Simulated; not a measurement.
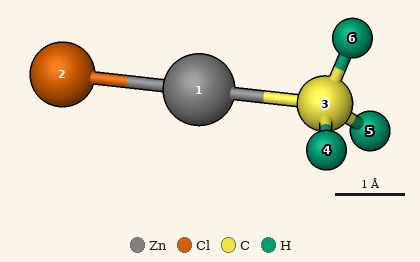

*The starting structure (ball-and-stick view, seen at a tilt; atoms are numbered from 1 in the order of the input). Sticks mark near contacts.*

Bond lengths as drawn: Cl–Zn 2.15 Å, C–H 1.09 Å and C–Zn 1.98 Å.

## CH3ClZn: molecular dynamics (part 1 of 3)

The run: molecular dynamics of CH3ClZn. Method and program: RHF/def2-SVP.

It belongs to a series of runs on one base structure; here: dynamics from the start. Figures and captions count atoms from 1; the log counts them from 0 in places.

Input file:
```yaml
crystal:
  periodic: [false, false, false]
  atoms:
    - { symbol: Zn, position_ang: [0.0, 0.0, 0.026601] }
    - { symbol: Cl, position_ang: [0.0, 0.0, 2.177625] }
    - { symbol: C, position_ang: [0.0, 0.0, -1.956056] }
    - { symbol: H, position_ang: [0.27292, -0.983071, -2.346557] }
    - { symbol: H, position_ang: [-0.987824, 0.25518, -2.346556] }
    - { symbol: H, position_ang: [0.714905, 0.727891, -2.346557] }
basis:
  gaussian: { orbitals: def2-SVP }
hamiltonian:
  xc: hf
md:
  timestep: 0.5
  n_steps: 100
  ensemble: nve_milne
  temperature: 300.0
  initial_velocities: maxwell_boltzmann
  seed: 392381
  masses: [{ species: H, mass: 2.014 }]
```

Machine: 1 thread of Arm Neoverse V2, 24 GiB of memory available, shared host.

Launch command:
```bash
dft run input.yaml --threads 1 --pin off --max-ram 2048MiB --backend cpu --events-out ev --progress --plain --runs-dir out
```

What the program printed:
```
Engine: dft, aarch64-unknown-linux-gnu
Functional definition: HF
  exchange = exact_x
  correlation = 0
808 factors; integrals over basis functions are off by at most 3.3e-4 eV
mean field evaluation 1: about -61946.3610 eV, gradient 2.5e1 eV
mean field evaluation 2: about -61946.5366 eV, gradient 2.5e1 eV
mean field evaluation 4: about -61948.2130 eV, gradient 3.0e0 eV
mean field evaluation 8: about -61948.2355 eV, gradient 1.7e-4 eV
mean field -61948.23545670 eV, -2276.5556630116 hartree, gradient 4.4e-5 eV, S^2 0.000000; 0 other end points of the search recorded, 0 dependent functions left out
the calculation of the forces begins
reference -61948.23545670 eV, -2276.5556630116 hartree; 28, 28 occupied and 50, 50 virtual orbitals, 808 factors
md step     0: t =     0.00 fs  T =   300.0 K  F+E_penalty+E_count = -61948.23545670 eV  E_kin = 0.155112 eV  conserved = -61948.08034470 eV  (35 SCF iters)
these checks for a lower state are left out or cut short: starts, cluster_reference, orbital_swaps, neighbouring_geometries, increment
808 factors; integrals over basis functions are off by at most 3.5e-4 eV
mean field evaluation 16: about -61948.2322 eV, gradient 2.2e-3 eV
mean field -61948.23221478 eV, -2276.5555438731 hartree, gradient 8.4e-6 eV, S^2 0.000000; 0 other end points of the search recorded, 0 dependent functions left out
the calculation of the forces begins
reference -61948.23221478 eV, -2276.5555438731 hartree; 28, 28 occupied and 50, 50 virtual orbitals, 808 factors
md step     1: t =     0.50 fs  T =   293.8 K  F+E_penalty+E_count = -61948.23221478 eV  E_kin = 0.151925 eV  conserved = -61948.08029025 eV  (36 SCF iters)
[... from here on the SCF iterations and repeated set-up lines of each step are left out, up to the last step ...]
md step     2: t =     1.00 fs  T =   276.5 K  F+E_penalty+E_count = -61948.22329253 eV  E_kin = 0.142940 eV  conserved = -61948.08035221 eV  (36 SCF iters)
md step     3: t =     1.50 fs  T =   251.1 K  F+E_penalty+E_count = -61948.21020627 eV  E_kin = 0.129846 eV  conserved = -61948.08036035 eV  (36 SCF iters)
md step     4: t =     2.00 fs  T =   221.5 K  F+E_penalty+E_count = -61948.19489873 eV  E_kin = 0.114545 eV  conserved = -61948.08035353 eV  (36 SCF iters)
md step     5: t =     2.50 fs  T =   191.6 K  F+E_penalty+E_count = -61948.17941593 eV  E_kin = 0.099063 eV  conserved = -61948.08035248 eV  (36 SCF iters)
md step     6: t =     3.00 fs  T =   164.9 K  F+E_penalty+E_count = -61948.16562738 eV  E_kin = 0.085269 eV  conserved = -61948.08035816 eV  (36 SCF iters)
md step     7: t =     3.50 fs  T =   144.4 K  F+E_penalty+E_count = -61948.15500494 eV  E_kin = 0.074650 eV  conserved = -61948.08035505 eV  (36 SCF iters)
md step     8: t =     4.00 fs  T =   131.8 K  F+E_penalty+E_count = -61948.14848573 eV  E_kin = 0.068131 eV  conserved = -61948.08035476 eV  (26 SCF iters)
md step     9: t =     4.50 fs  T =   127.7 K  F+E_penalty+E_count = -61948.14638558 eV  E_kin = 0.066031 eV  conserved = -61948.08035469 eV  (26 SCF iters)
md step    10: t =     5.00 fs  T =   131.5 K  F+E_penalty+E_count = -61948.14836975 eV  E_kin = 0.068013 eV  conserved = -61948.08035649 eV  (26 SCF iters)
md step    11: t =     5.50 fs  T =   141.5 K  F+E_penalty+E_count = -61948.15350312 eV  E_kin = 0.073146 eV  conserved = -61948.08035698 eV  (26 SCF iters)
md step    12: t =     6.00 fs  T =   154.7 K  F+E_penalty+E_count = -61948.16035068 eV  E_kin = 0.079999 eV  conserved = -61948.08035140 eV  (36 SCF iters)
md step    13: t =     6.50 fs  T =   167.9 K  F+E_penalty+E_count = -61948.16714870 eV  E_kin = 0.086791 eV  conserved = -61948.08035723 eV  (36 SCF iters)
md step    14: t =     7.00 fs  T =   177.4 K  F+E_penalty+E_count = -61948.17206329 eV  E_kin = 0.091705 eV  conserved = -61948.08035825 eV  (36 SCF iters)
md step    15: t =     7.50 fs  T =   180.1 K  F+E_penalty+E_count = -61948.17349258 eV  E_kin = 0.093143 eV  conserved = -61948.08034927 eV  (36 SCF iters)
md step    16: t =     8.00 fs  T =   174.2 K  F+E_penalty+E_count = -61948.17040436 eV  E_kin = 0.090046 eV  conserved = -61948.08035798 eV  (35 SCF iters)
md step    17: t =     8.50 fs  T =   159.1 K  F+E_penalty+E_count = -61948.16263870 eV  E_kin = 0.082279 eV  conserved = -61948.08035941 eV  (36 SCF iters)
md step    18: t =     9.00 fs  T =   136.8 K  F+E_penalty+E_count = -61948.15107870 eV  E_kin = 0.070728 eV  conserved = -61948.08035117 eV  (36 SCF iters)
md step    19: t =     9.50 fs  T =   110.7 K  F+E_penalty+E_count = -61948.13760778 eV  E_kin = 0.057248 eV  conserved = -61948.08035974 eV  (36 SCF iters)
md step    20: t =    10.00 fs  T =    85.9 K  F+E_penalty+E_count = -61948.12477857 eV  E_kin = 0.044417 eV  conserved = -61948.08036144 eV  (35 SCF iters)
md step    21: t =    10.50 fs  T =    67.5 K  F+E_penalty+E_count = -61948.11523692 eV  E_kin = 0.034880 eV  conserved = -61948.08035725 eV  (26 SCF iters)
md step    22: t =    11.00 fs  T =    59.3 K  F+E_penalty+E_count = -61948.11104328 eV  E_kin = 0.030682 eV  conserved = -61948.08036095 eV  (26 SCF iters)
md step    23: t =    11.50 fs  T =    63.3 K  F+E_penalty+E_count = -61948.11308656 eV  E_kin = 0.032726 eV  conserved = -61948.08036103 eV  (26 SCF iters)
md step    24: t =    12.00 fs  T =    78.3 K  F+E_penalty+E_count = -61948.12083311 eV  E_kin = 0.040472 eV  conserved = -61948.08036108 eV  (26 SCF iters)
md step    25: t =    12.50 fs  T =   100.8 K  F+E_penalty+E_count = -61948.13249006 eV  E_kin = 0.052133 eV  conserved = -61948.08035708 eV  (35 SCF iters)
md step    26: t =    13.00 fs  T =   126.0 K  F+E_penalty+E_count = -61948.14549268 eV  E_kin = 0.065137 eV  conserved = -61948.08035564 eV  (36 SCF iters)
md step    27: t =    13.50 fs  T =   148.5 K  F+E_penalty+E_count = -61948.15716221 eV  E_kin = 0.076802 eV  conserved = -61948.08036026 eV  (37 SCF iters)
md step    28: t =    14.00 fs  T =   164.3 K  F+E_penalty+E_count = -61948.16529676 eV  E_kin = 0.084945 eV  conserved = -61948.08035217 eV  (36 SCF iters)
md step    29: t =    14.50 fs  T =   170.6 K  F+E_penalty+E_count = -61948.16854576 eV  E_kin = 0.088194 eV  conserved = -61948.08035189 eV  (36 SCF iters)
md step    30: t =    15.00 fs  T =   166.7 K  F+E_penalty+E_count = -61948.16654617 eV  E_kin = 0.086186 eV  conserved = -61948.08035979 eV  (36 SCF iters)
md step    31: t =    15.50 fs  T =   153.7 K  F+E_penalty+E_count = -61948.15984061 eV  E_kin = 0.079489 eV  conserved = -61948.08035167 eV  (36 SCF iters)
md step    32: t =    16.00 fs  T =   134.1 K  F+E_penalty+E_count = -61948.14966393 eV  E_kin = 0.069312 eV  conserved = -61948.08035223 eV  (36 SCF iters)
md step    33: t =    16.50 fs  T =   110.8 K  F+E_penalty+E_count = -61948.13767239 eV  E_kin = 0.057313 eV  conserved = -61948.08035906 eV  (36 SCF iters)
md step    34: t =    17.00 fs  T =    87.6 K  F+E_penalty+E_count = -61948.12566462 eV  E_kin = 0.045311 eV  conserved = -61948.08035326 eV  (36 SCF iters)
md step    35: t =    17.50 fs  T =    67.7 K  F+E_penalty+E_count = -61948.11534325 eV  E_kin = 0.034990 eV  conserved = -61948.08035368 eV  (26 SCF iters)
md step    36: t =    18.00 fs  T =    53.7 K  F+E_penalty+E_count = -61948.10811173 eV  E_kin = 0.027755 eV  conserved = -61948.08035666 eV  (26 SCF iters)
md step    37: t =    18.50 fs  T =    47.5 K  F+E_penalty+E_count = -61948.10491731 eV  E_kin = 0.024562 eV  conserved = -61948.08035526 eV  (26 SCF iters)
md step    38: t =    19.00 fs  T =    49.9 K  F+E_penalty+E_count = -61948.10616112 eV  E_kin = 0.025806 eV  conserved = -61948.08035535 eV  (26 SCF iters)
md step    39: t =    19.50 fs  T =    60.5 K  F+E_penalty+E_count = -61948.11164642 eV  E_kin = 0.031293 eV  conserved = -61948.08035348 eV  (26 SCF iters)
md step    40: t =    20.00 fs  T =    77.8 K  F+E_penalty+E_count = -61948.12058780 eV  E_kin = 0.040231 eV  conserved = -61948.08035716 eV  (26 SCF iters)
md step    41: t =    20.50 fs  T =    99.3 K  F+E_penalty+E_count = -61948.13170164 eV  E_kin = 0.051345 eV  conserved = -61948.08035671 eV  (26 SCF iters)
md step    42: t =    21.00 fs  T =   121.9 K  F+E_penalty+E_count = -61948.14335502 eV  E_kin = 0.063004 eV  conserved = -61948.08035069 eV  (37 SCF iters)
md step    43: t =    21.50 fs  T =   142.0 K  F+E_penalty+E_count = -61948.15379527 eV  E_kin = 0.073437 eV  conserved = -61948.08035836 eV  (35 SCF iters)
md step    44: t =    22.00 fs  T =   156.8 K  F+E_penalty+E_count = -61948.16145056 eV  E_kin = 0.081093 eV  conserved = -61948.08035750 eV  (36 SCF iters)
md step    45: t =    22.50 fs  T =   164.2 K  F+E_penalty+E_count = -61948.16524729 eV  E_kin = 0.084897 eV  conserved = -61948.08034982 eV  (36 SCF iters)
md step    46: t =    23.00 fs  T =   163.5 K  F+E_penalty+E_count = -61948.16489874 eV  E_kin = 0.084539 eV  conserved = -61948.08035926 eV  (36 SCF iters)
md step    47: t =    23.50 fs  T =   156.1 K  F+E_penalty+E_count = -61948.16106906 eV  E_kin = 0.080710 eV  conserved = -61948.08035885 eV  (36 SCF iters)
md step    48: t =    24.00 fs  T =   145.0 K  F+E_penalty+E_count = -61948.15532754 eV  E_kin = 0.074974 eV  conserved = -61948.08035324 eV  (36 SCF iters)
md step    49: t =    24.50 fs  T =   134.4 K  F+E_penalty+E_count = -61948.14985534 eV  E_kin = 0.069495 eV  conserved = -61948.08036063 eV  (27 SCF iters)
md step    50: t =    25.00 fs  T =   128.7 K  F+E_penalty+E_count = -61948.14692199 eV  E_kin = 0.066561 eV  conserved = -61948.08036069 eV  (27 SCF iters)
md step    51: t =    25.50 fs  T =   131.4 K  F+E_penalty+E_count = -61948.14828928 eV  E_kin = 0.067930 eV  conserved = -61948.08035892 eV  (27 SCF iters)
md step    52: t =    26.00 fs  T =   143.8 K  F+E_penalty+E_count = -61948.15472794 eV  E_kin = 0.074368 eV  conserved = -61948.08035966 eV  (26 SCF iters)
md step    53: t =    26.50 fs  T =   165.2 K  F+E_penalty+E_count = -61948.16579545 eV  E_kin = 0.085436 eV  conserved = -61948.08035912 eV  (26 SCF iters)
md step    54: t =    27.00 fs  T =   192.7 K  F+E_penalty+E_count = -61948.17997838 eV  E_kin = 0.099617 eV  conserved = -61948.08036123 eV  (35 SCF iters)
md step    55: t =    27.50 fs  T =   221.9 K  F+E_penalty+E_count = -61948.19510432 eV  E_kin = 0.114750 eV  conserved = -61948.08035460 eV  (35 SCF iters)
md step    56: t =    28.00 fs  T =   248.5 K  F+E_penalty+E_count = -61948.20885688 eV  E_kin = 0.128502 eV  conserved = -61948.08035504 eV  (36 SCF iters)
md step    57: t =    28.50 fs  T =   268.6 K  F+E_penalty+E_count = -61948.21925846 eV  E_kin = 0.138897 eV  conserved = -61948.08036118 eV  (36 SCF iters)
md step    58: t =    29.00 fs  T =   279.7 K  F+E_penalty+E_count = -61948.22499136 eV  E_kin = 0.144640 eV  conserved = -61948.08035149 eV  (36 SCF iters)
md step    59: t =    29.50 fs  T =   280.8 K  F+E_penalty+E_count = -61948.22552829 eV  E_kin = 0.145175 eV  conserved = -61948.08035320 eV  (36 SCF iters)
md step    60: t =    30.00 fs  T =   272.2 K  F+E_penalty+E_count = -61948.22111484 eV  E_kin = 0.140754 eV  conserved = -61948.08036092 eV  (36 SCF iters)
md step    61: t =    30.50 fs  T =   255.9 K  F+E_penalty+E_count = -61948.21263730 eV  E_kin = 0.132285 eV  conserved = -61948.08035182 eV  (36 SCF iters)
md step    62: t =    31.00 fs  T =   234.2 K  F+E_penalty+E_count = -61948.20143742 eV  E_kin = 0.121084 eV  conserved = -61948.08035364 eV  (36 SCF iters)
md step    63: t =    31.50 fs  T =   210.3 K  F+E_penalty+E_count = -61948.18909826 eV  E_kin = 0.108739 eV  conserved = -61948.08035941 eV  (37 SCF iters)
md step    64: t =    32.00 fs  T =   187.4 K  F+E_penalty+E_count = -61948.17722521 eV  E_kin = 0.096871 eV  conserved = -61948.08035390 eV  (35 SCF iters)
md step    65: t =    32.50 fs  T =   168.1 K  F+E_penalty+E_count = -61948.16725390 eV  E_kin = 0.086899 eV  conserved = -61948.08035476 eV  (35 SCF iters)
md step    66: t =    33.00 fs  T =   154.6 K  F+E_penalty+E_count = -61948.16027076 eV  E_kin = 0.079914 eV  conserved = -61948.08035661 eV  (26 SCF iters)
md step    67: t =    33.50 fs  T =   148.0 K  F+E_penalty+E_count = -61948.15687391 eV  E_kin = 0.076517 eV  conserved = -61948.08035666 eV  (25 SCF iters)
md step    68: t =    34.00 fs  T =   148.4 K  F+E_penalty+E_count = -61948.15709979 eV  E_kin = 0.076744 eV  conserved = -61948.08035594 eV  (26 SCF iters)
md step    69: t =    34.50 fs  T =   154.8 K  F+E_penalty+E_count = -61948.16039563 eV  E_kin = 0.080042 eV  conserved = -61948.08035331 eV  (27 SCF iters)
md step    70: t =    35.00 fs  T =   165.0 K  F+E_penalty+E_count = -61948.16567372 eV  E_kin = 0.085315 eV  conserved = -61948.08035906 eV  (36 SCF iters)
md step    71: t =    35.50 fs  T =   176.2 K  F+E_penalty+E_count = -61948.17146265 eV  E_kin = 0.091106 eV  conserved = -61948.08035685 eV  (36 SCF iters)
md step    72: t =    36.00 fs  T =   185.2 K  F+E_penalty+E_count = -61948.17612581 eV  E_kin = 0.095775 eV  conserved = -61948.08035071 eV  (36 SCF iters)
md step    73: t =    36.50 fs  T =   189.1 K  F+E_penalty+E_count = -61948.17815666 eV  E_kin = 0.097796 eV  conserved = -61948.08036054 eV  (36 SCF iters)
md step    74: t =    37.00 fs  T =   186.0 K  F+E_penalty+E_count = -61948.17650444 eV  E_kin = 0.096147 eV  conserved = -61948.08035757 eV  (36 SCF iters)
md step    75: t =    37.50 fs  T =   175.0 K  F+E_penalty+E_count = -61948.17085058 eV  E_kin = 0.090500 eV  conserved = -61948.08035073 eV  (36 SCF iters)
md step    76: t =    38.00 fs  T =   157.4 K  F+E_penalty+E_count = -61948.16176656 eV  E_kin = 0.081405 eV  conserved = -61948.08036171 eV  (36 SCF iters)
md step    77: t =    38.50 fs  T =   136.0 K  F+E_penalty+E_count = -61948.15066247 eV  E_kin = 0.070303 eV  conserved = -61948.08035962 eV  (36 SCF iters)
md step    78: t =    39.00 fs  T =   114.4 K  F+E_penalty+E_count = -61948.13950626 eV  E_kin = 0.059151 eV  conserved = -61948.08035495 eV  (36 SCF iters)
md step    79: t =    39.50 fs  T =    96.7 K  F+E_penalty+E_count = -61948.13036365 eV  E_kin = 0.050001 eV  conserved = -61948.08036232 eV  (26 SCF iters)
md step    80: t =    40.00 fs  T =    86.1 K  F+E_penalty+E_count = -61948.12487415 eV  E_kin = 0.044513 eV  conserved = -61948.08036131 eV  (26 SCF iters)
md step    81: t =    40.50 fs  T =    84.1 K  F+E_penalty+E_count = -61948.12386051 eV  E_kin = 0.043501 eV  conserved = -61948.08035946 eV  (26 SCF iters)
md step    82: t =    41.00 fs  T =    90.6 K  F+E_penalty+E_count = -61948.12717811 eV  E_kin = 0.046819 eV  conserved = -61948.08035917 eV  (26 SCF iters)
md step    83: t =    41.50 fs  T =   103.4 K  F+E_penalty+E_count = -61948.13381995 eV  E_kin = 0.053461 eV  conserved = -61948.08035927 eV  (34 SCF iters)
md step    84: t =    42.00 fs  T =   119.7 K  F+E_penalty+E_count = -61948.14223512 eV  E_kin = 0.061875 eV  conserved = -61948.08036056 eV  (36 SCF iters)
md step    85: t =    42.50 fs  T =   136.1 K  F+E_penalty+E_count = -61948.15070227 eV  E_kin = 0.070348 eV  conserved = -61948.08035397 eV  (35 SCF iters)
md step    86: t =    43.00 fs  T =   149.5 K  F+E_penalty+E_count = -61948.15764906 eV  E_kin = 0.077293 eV  conserved = -61948.08035633 eV  (35 SCF iters)
md step    87: t =    43.50 fs  T =   157.7 K  F+E_penalty+E_count = -61948.16188600 eV  E_kin = 0.081525 eV  conserved = -61948.08036059 eV  (36 SCF iters)
md step    88: t =    44.00 fs  T =   159.3 K  F+E_penalty+E_count = -61948.16272564 eV  E_kin = 0.082374 eV  conserved = -61948.08035157 eV  (36 SCF iters)
md step    89: t =    44.50 fs  T =   154.1 K  F+E_penalty+E_count = -61948.16001928 eV  E_kin = 0.079664 eV  conserved = -61948.08035522 eV  (36 SCF iters)
md step    90: t =    45.00 fs  T =   142.7 K  F+E_penalty+E_count = -61948.15413514 eV  E_kin = 0.073775 eV  conserved = -61948.08035999 eV  (36 SCF iters)
md step    91: t =    45.50 fs  T =   126.7 K  F+E_penalty+E_count = -61948.14587991 eV  E_kin = 0.065528 eV  conserved = -61948.08035202 eV  (36 SCF iters)
md step    92: t =    46.00 fs  T =   108.4 K  F+E_penalty+E_count = -61948.13638253 eV  E_kin = 0.056027 eV  conserved = -61948.08035516 eV  (36 SCF iters)
md step    93: t =    46.50 fs  T =    90.1 K  F+E_penalty+E_count = -61948.12693374 eV  E_kin = 0.046575 eV  conserved = -61948.08035837 eV  (35 SCF iters)
md step    94: t =    47.00 fs  T =    74.4 K  F+E_penalty+E_count = -61948.11880446 eV  E_kin = 0.038450 eV  conserved = -61948.08035438 eV  (35 SCF iters)
md step    95: t =    47.50 fs  T =    63.3 K  F+E_penalty+E_count = -61948.11307423 eV  E_kin = 0.032719 eV  conserved = -61948.08035567 eV  (26 SCF iters)
md step    96: t =    48.00 fs  T =    58.2 K  F+E_penalty+E_count = -61948.11046838 eV  E_kin = 0.030112 eV  conserved = -61948.08035605 eV  (26 SCF iters)
md step    97: t =    48.50 fs  T =    59.7 K  F+E_penalty+E_count = -61948.11124787 eV  E_kin = 0.030891 eV  conserved = -61948.08035731 eV  (25 SCF iters)
md step    98: t =    49.00 fs  T =    67.3 K  F+E_penalty+E_count = -61948.11517418 eV  E_kin = 0.034818 eV  conserved = -61948.08035605 eV  (26 SCF iters)
md step    99: t =    49.50 fs  T =    79.6 K  F+E_penalty+E_count = -61948.12153504 eV  E_kin = 0.041182 eV  conserved = -61948.08035349 eV  (26 SCF iters)
these checks for a lower state are left out or cut short: starts, cluster_reference, orbital_swaps, neighbouring_geometries, increment
808 factors; integrals over basis functions are off by at most 3.4e-4 eV
mean field -61948.12925972 eV, -2276.5517603446 hartree, gradient 8.3e-6 eV, S^2 0.000000; 0 other end points of the search recorded, 0 dependent functions left out
the calculation of the forces begins
reference -61948.12925972 eV, -2276.5517603446 hartree; 28, 28 occupied and 50, 50 virtual orbitals, 808 factors
808 factors; integrals over basis functions are off by at most 3.4e-4 eV
mean field evaluation 864: about -61948.1293 eV, gradient 8.3e-6 eV
mean field -61948.12925972 eV, -2276.5517603446 hartree, gradient 8.3e-6 eV, S^2 0.000000; 1 other end points of the search recorded, 0 dependent functions left out
the calculation of the forces begins
reference -61948.12925972 eV, -2276.5517603446 hartree; 28, 28 occupied and 50, 50 virtual orbitals, 808 factors
md step   100: t =    50.00 fs  T =    94.6 K  F+E_penalty+E_count = -61948.12925972 eV  E_kin = 0.048900 eV  conserved = -61948.08035951 eV  (35 SCF iters)
```

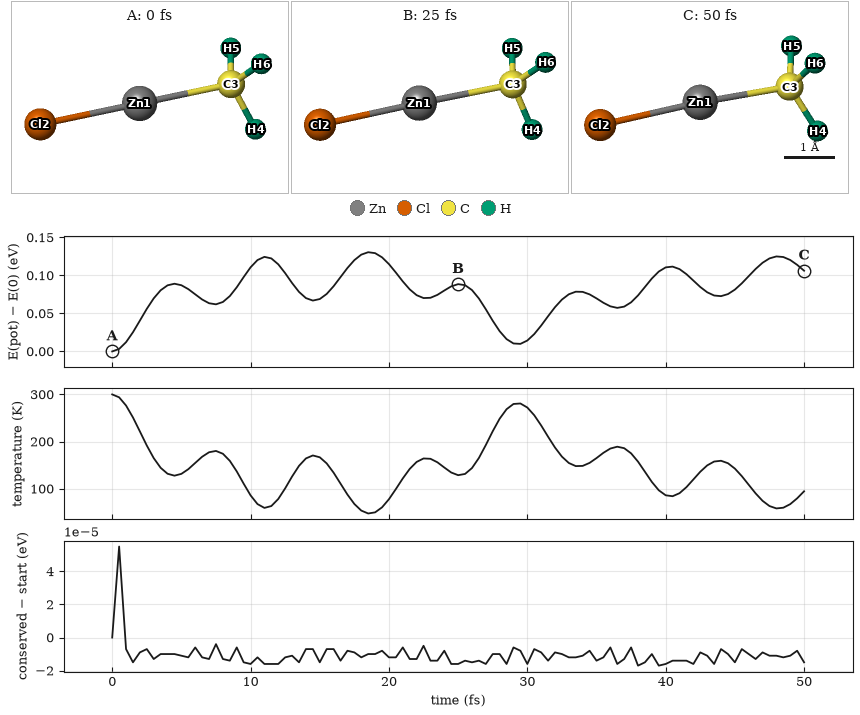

*Frames of the molecular dynamics (ball-and-stick, seen at a tilt) above the curves, on which the letters mark them.*

The trajectory kept here has 101 frames over 50 fs. The temperature starts at 300 K, ranges from 48 to 300 K and averages 153 K over the second half. The potential energy ends 0.106 eV above its first value. The conserved quantity stays within 7.2e-05 eV. After an unweighted best fit of the last frame on the first, the root-mean-square displacement is 0.06 Å, and H6 has moved furthest (0.10 Å).

Timing: the run behind this (6 atoms in its input) took 97 s on one thread of Arm Neoverse V2. The machine was shared, and the program was a development build.
